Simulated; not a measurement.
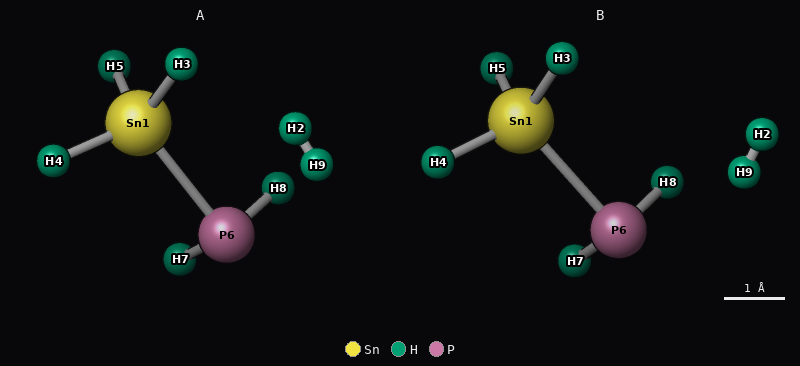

Two geometries of SnPH₇, drawn at one scale. One is the start of a relaxation, the other its converged end. The picture is a ball-and-stick view, seen from a free direction.

Theory: RKS BHLYP/def2-SVP. Set-up: no spin polarisation; force threshold 0.03 eV/Å; at most 50 steps.

Which geometry has the lower energy?

Structure B is the relaxed one. The run was meant to prepare an end point of a later path (reaction) calculation, from a guessed geometry; whether the relaxed structure still is that end point isn't judged here. The atom that moves furthest after the best rigid fit is H2 (1.25 Å). By element the largest moves are H 1.25 Å, Sn 0.33 Å, P 0.17 Å. Near-neighbour distances that change, for instance: Sn1–P6 2.476 → 2.528 Å, H2–H9 0.716 → 0.754 Å. Bond angles that change, for instance: H3–Sn1–P6 110.6° → 108.3°. Over 16 accepted moves (21 points after the start) the energy falls by 0.188 eV. Largest force component: 1.3 eV/Å at the start, 0.01 eV/Å at the end. The line search rejected the trial steps at points 4, 11, 13, 15, 19 of the run, counted from 0. The forces were under the threshold at step 9 (counted from 0), but the run went on from there. Cost: 90 s on 1 thread of Intel(R) Xeon(R) Platinum 8175M CPU @ 2.50GHz (Skylake/Cascade Lake), with other jobs on the host, peak memory 0.17 GiB.

Limits of the set-up: the start holds two separate molecules, 2.2 Å apart at their closest, whose relative position is a soft coordinate and is computed without a dispersion correction.
